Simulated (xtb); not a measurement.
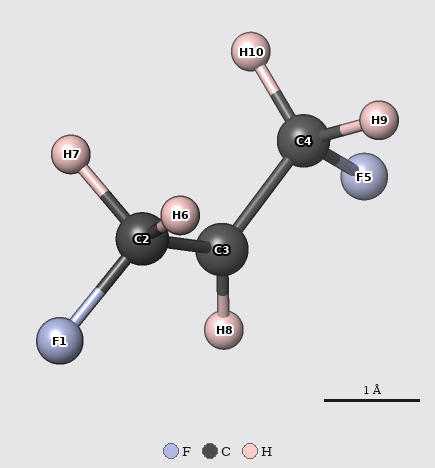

*The starting structure (ball-and-stick view, seen at a tilt; atoms are numbered from 1 in the order of the input).*

Bond lengths as drawn: C–C 1.41 to 1.49 Å, C–F 1.38 to 1.39 Å and C–H 1.03 to 1.17 Å.

# Geometry relaxation of C3H5F2 (part 1 of 2)

The run: geometry relaxation of C3H5F2, multiplicity 2, SMILES FC[CH]CF. Method and program: GFN1-xTB (xtb 6.7.1).

**Log**
```
* xtb version 6.7.1
   ID    Z sym.   atoms
    1    9 F      1, 5
    2    6 C      2-4
    3    1 H      6-10

           -------------------------------------------------
          |                Calculation Setup                |
           -------------------------------------------------

          program call               : xtb input.xyz --gfn 1 --opt sloppy
          coordinate file            : input.xyz
          omp threads                :                     1

           -------------------------------------------------
          |                 G F N 1 - x T B                 |
           -------------------------------------------------

      * Hamiltonian:
        H0-scaling (s, p, d)           1.850000    2.250000    2.000000
        zeta-weighting                 0.000000
      * Dispersion:
        s8                             2.400000
        a1                             0.630000
        a2                             5.000000
        s9                             0.000000
      * Repulsion:
        kExp                           1.500000
        rExp                           1.000000
      * Coulomb:
        alpha                          2.000000
        third order                    atomic
        anisotropic                    false
      * Halogen bond correction:
        rad-scale                      1.300000
        damping                        0.440000

          ...................................................
          :                      SETUP                      :
          :.................................................:
          :  # basis functions                  30          :
          :  # atomic orbitals                  30          :
          :  # shells                           20          :
          :  # electrons                        31          :
          :  # halogen bonds                     0          :
          :  max. iterations                   250          :
          :  Hamiltonian                  GFN1-xTB          :
          :  restarted?                      false          :
          :  GBSA solvation                  false          :
          :  PC potential                    false          :
          :  electronic temp.          300.0000000     K    :
          :  accuracy                    1.0000000          :
          :  -> integral cutoff          0.2500000E+02      :
          :  -> integral neglect         0.1000000E-07      :
          :  -> SCF convergence          0.1000000E-05 Eh   :
          :  -> wf. convergence          0.2000000E-04 e    :
          :  Broyden damping             0.4000000          :
          :  net charge                          0          :
          :  unpaired electrons                  1          :
          ...................................................

 iter      E             dE          RMSdq      gap      omega  full diag
   1    -19.3385927 -0.193386E+02  0.735E+00    5.26       0.0  T
   2    -19.3742467 -0.356539E-01  0.444E+00    5.56       1.0  T
   3    -19.3745704 -0.323791E-03  0.803E-01    5.69       1.0  T
   4    -19.3752703 -0.699852E-03  0.735E-02    5.66       1.0  T
   5    -19.3753111 -0.408051E-04  0.252E-02    5.65       1.3  T
   6    -19.3753147 -0.363472E-05  0.292E-03    5.64      10.8  T
   7    -19.3753148 -0.245998E-07  0.776E-04    5.64      40.8  T
   8    -19.3753148 -0.264126E-08  0.134E-04    5.64     236.0  T
   9    -19.3753148 -0.835456E-10  0.361E-05    5.64     877.2  T

   *** convergence criteria satisfied after 9 iterations ***

         #    Occupation            Energy/Eh            Energy/eV
      -------------------------------------------------------------
         1        2.0000           -0.8509501             -23.1555
       ...           ...                  ...                  ...
        10        2.0000           -0.5665049             -15.4154
        11        2.0000           -0.5485017             -14.9255
        12        2.0000           -0.5127888             -13.9537
        13        2.0000           -0.5107129             -13.8972
        14        2.0000           -0.4981824             -13.5562
        15        2.0000           -0.4968576             -13.5202
        16        1.0000           -0.3644435              -9.9170 (HOMO)
        17                         -0.1570382              -4.2732 (LUMO)
        18                         -0.1355722              -3.6891
        19                         -0.1106898              -3.0120
        20                         -0.0880092              -2.3949
        21                         -0.0854611              -2.3255
       ...                                ...                  ...
        30                          0.5172801              14.0759
      -------------------------------------------------------------
                  HL-Gap            0.2074053 Eh            5.6438 eV
             Fermi-level           -0.3456957 Eh           -9.4069 eV

 SCC (total)                   0 d,  0 h,  0 min,  0.012 sec
 SCC setup                      ...        0 min,  0.000 sec (  1.230%)
 Dispersion                     ...        0 min,  0.000 sec (  0.411%)
 classical contributions        ...        0 min,  0.000 sec (  0.191%)
 integral evaluation            ...        0 min,  0.003 sec ( 24.185%)
 iterations                     ...        0 min,  0.003 sec ( 26.010%)
 molecular gradient             ...        0 min,  0.005 sec ( 45.362%)
 printout                       ...        0 min,  0.000 sec (  2.431%)

         :::::::::::::::::::::::::::::::::::::::::::::::::::::
         ::                     SUMMARY                     ::
         :::::::::::::::::::::::::::::::::::::::::::::::::::::
         :: total energy             -19.229046943032 Eh    ::
         :: gradient norm              0.118086622283 Eh/a0 ::
         :: HOMO-LUMO gap              5.643786777744 eV    ::
         ::.................................................::
         :: SCC energy               -19.375314763846 Eh    ::
         :: -> electrostatic           0.043951611903 Eh    ::
         :: repulsion energy           0.148656057758 Eh    ::
         :: dispersion energy         -0.002388236944 Eh    ::
         :: halogen bond corr.         0.000000000000 Eh    ::
         :: add. restraining           0.000000000000 Eh    ::
         :: total charge               0.000000000000 e     ::
         :::::::::::::::::::::::::::::::::::::::::::::::::::::

      -----------------------------------------------------------
     |                   =====================                   |
     |                        A N C O P T                        |
     |                   =====================                   |
     |               Approximate Normal Coordinate               |
     |                Rational Function Optimizer                |
      -----------------------------------------------------------
      -----------------------------------------------------------
     |                   =====================                   |
     |                        A N C O P T                        |
     |                   =====================                   |
     |               Approximate Normal Coordinate               |
     |                Rational Function Optimizer                |
      -----------------------------------------------------------

          ...................................................
          :                      SETUP                      :
          :.................................................:
          :   optimization level            sloppy          :
          :   max. optcycles                   200          :
          :   ANC micro-cycles                  20          :
          :   degrees of freedom                24          :
          :.................................................:
          :   RF solver                   davidson          :
          :   write xtbopt.log                true          :
          :   linear?                        false          :
          :   energy convergence         0.1000000E-03 Eh   :
          :   grad. convergence          0.6000000E-02 Eh/α :
          :   maxmium RF displ.          1.0000000          :
          :   Hlow (freq-cutoff)         0.1000000E-01      :
          :   Hmax (freq-cutoff)         5.0000000          :
          :   S6 in model hess.         20.0000000          :
          ...................................................

generating ANC from exact Hessian ...
Using Lindh-Hessian (1995)
 Shifting diagonal of input Hessian by    1.0875688224418027E-003
 Lowest  eigenvalues of input Hessian
    0.000000    0.000000    0.000000    0.000000    0.000000    0.000000
    0.010000    0.012516    0.020902    0.048043    0.066514    0.074163
    0.082250    0.092436    0.106458    0.118107    0.141744    0.165755
 Highest eigenvalues
    0.991362    1.163212    1.328725    1.445102    1.535534    1.746929

........................................................................
.............................. CYCLE    1 ..............................
........................................................................

 iter      E             dE          RMSdq      gap      omega  full diag
   1    -19.3753148 -0.193753E+02  0.101E-05    5.64       0.0  T
   2    -19.3753148 -0.436984E-12  0.239E-06    5.64   13222.2  T
   3    -19.3753148  0.710543E-14  0.121E-06    5.64   26038.9  T
     SCC iter.                  ...        0 min,  0.001 sec
     gradient                   ...        0 min,  0.005 sec
 * total energy  :   -19.2290469 Eh     change       -0.8437695E-11 Eh
   gradient norm :     0.1180866 Eh/α   predicted     0.0000000E+00 (-100.00%)
   displ. norm   :     0.2124971 α      lambda       -0.1745206E-01
   maximum displ.:     0.0882173 α      in ANC's #10, #18, #12, ...

........................................................................
.............................. CYCLE    2 ..............................
........................................................................

 iter      E             dE          RMSdq      gap      omega  full diag
   1    -19.3682621 -0.193683E+02  0.846E-02    5.71       0.0  T
   2    -19.3682706 -0.857401E-05  0.476E-02    5.71       1.0  T
   3    -19.3682714 -0.746272E-06  0.967E-03    5.71       3.3  T
   4    -19.3682714 -0.536130E-07  0.229E-03    5.71      13.8  T
   5    -19.3682714 -0.170987E-07  0.214E-04    5.71     148.1  T
   6    -19.3682714 -0.154369E-09  0.128E-05    5.71    2476.3  T
   7    -19.3682714 -0.657252E-12  0.106E-06    5.71   29728.7  T
     SCC iter.                  ...        0 min,  0.002 sec
     gradient                   ...        0 min,  0.006 sec
 * total energy  :   -19.2404643 Eh     change       -0.1141737E-01 Eh
   gradient norm :     0.0480665 Eh/α   predicted    -0.9120054E-02 ( -20.12%)
   displ. norm   :     0.1142699 α      lambda       -0.3580125E-02
   maximum displ.:     0.0505655 α      in ANC's #18, #8, #1, ...

........................................................................
.............................. CYCLE    3 ..............................
........................................................................

 iter      E             dE          RMSdq      gap      omega  full diag
   1    -19.3664643 -0.193665E+02  0.434E-02    5.74       0.0  T
   2    -19.3664731 -0.874304E-05  0.231E-02    5.73       1.4  T
   3    -19.3664737 -0.633516E-06  0.943E-03    5.73       3.4  T
   4    -19.3664737 -0.118560E-08  0.169E-03    5.73      18.7  T
   5    -19.3664737 -0.703774E-08  0.329E-04    5.73      96.1  T
   6    -19.3664737 -0.176506E-09  0.383E-05    5.73     826.2  T
   7    -19.3664737 -0.600409E-11  0.236E-06    5.73   13388.3  T
     SCC iter.                  ...        0 min,  0.002 sec
     gradient                   ...        0 min,  0.006 sec
 * total energy  :   -19.2423816 Eh     change       -0.1917299E-02 Eh
   gradient norm :     0.0144710 Eh/α   predicted    -0.1813437E-02 (  -5.42%)
   displ. norm   :     0.0309185 α      lambda       -0.2105027E-03
   maximum displ.:     0.0183487 α      in ANC's #2, #8, #4, ...

........................................................................
.............................. CYCLE    4 ..............................
........................................................................

 iter      E             dE          RMSdq      gap      omega  full diag
   1    -19.3667931 -0.193668E+02  0.126E-02    5.73       0.0  T
   2    -19.3667943 -0.117435E-05  0.583E-03    5.73       5.4  T
   3    -19.3667944 -0.829198E-07  0.270E-03    5.73      11.7  T
   4    -19.3667944 -0.467686E-09  0.552E-04    5.73      57.3  T
   5    -19.3667944 -0.453632E-09  0.869E-05    5.73     364.1  T
   6    -19.3667944 -0.135394E-10  0.135E-05    5.73    2338.8  T
     SCC iter.                  ...        0 min,  0.002 sec
     gradient                   ...        0 min,  0.005 sec
 * total energy  :   -19.2425368 Eh     change       -0.1552109E-03 Eh
   gradient norm :     0.0072391 Eh/α   predicted    -0.1053507E-03 ( -32.12%)
   displ. norm   :     0.0340226 α      lambda       -0.1137388E-03
   maximum displ.:     0.0167637 α      in ANC's #8, #2, #3, ...

........................................................................
.............................. CYCLE    5 ..............................
........................................................................

 iter      E             dE          RMSdq      gap      omega  full diag
   1    -19.3672893 -0.193673E+02  0.113E-02    5.73       0.0  T
   2    -19.3672902 -0.919687E-06  0.498E-03    5.73       6.3  T
   3    -19.3672902 -0.639016E-07  0.226E-03    5.73      14.0  T
   4    -19.3672902 -0.458968E-09  0.518E-04    5.73      61.0  T
   5    -19.3672902 -0.322380E-09  0.744E-05    5.73     424.9  T
   6    -19.3672902 -0.119655E-10  0.118E-05    5.73    2682.7  T
     SCC iter.                  ...        0 min,  0.002 sec
     gradient                   ...        0 min,  0.005 sec
 * total energy  :   -19.2425976 Eh     change       -0.6079874E-04 Eh
   gradient norm :     0.0011850 Eh/α   predicted    -0.5693595E-04 (  -6.35%)
   displ. norm   :     0.0163839 α      lambda       -0.5498654E-05
   maximum displ.:     0.0100681 α      in ANC's #3, #1, #8, ...

   *** GEOMETRY OPTIMIZATION CONVERGED AFTER 5 ITERATIONS ***

------------------------------------------------------------------------
 total energy gain   :        -0.0135507 Eh       -8.5032 kcal/mol
 total RMSD          :         0.0993492 a0        0.0526 Å
 total power (kW/mol):        -7.1154615 (step) -647.5733 (real)
------------------------------------------------------------------------

 ANCopt (total)                0 d,  0 h,  0 min,  0.055 sec
 optimizer setup                ...        0 min,  0.000 sec (  0.168%)
 model hessian                  ...        0 min,  0.001 sec (  2.463%)
 ANC generation                 ...        0 min,  0.000 sec (  0.724%)
 coordinate transformation      ...        0 min,  0.000 sec (  0.105%)
 single point calculation       ...        0 min,  0.052 sec ( 93.971%)
 optimization log               ...        0 min,  0.000 sec (  0.762%)
 hessian update                 ...        0 min,  0.000 sec (  0.079%)
 rational function              ...        0 min,  0.001 sec (  1.146%)

================
 final structure:
================
```

The xtb run behind this (10 atoms in its input) took 0.13 s of wall time on one thread of Intel Xeon at 2.7 GHz. Command: `xtb input.xyz --gfn 1 --opt sloppy | tee input.out`. The host was shared with other jobs.
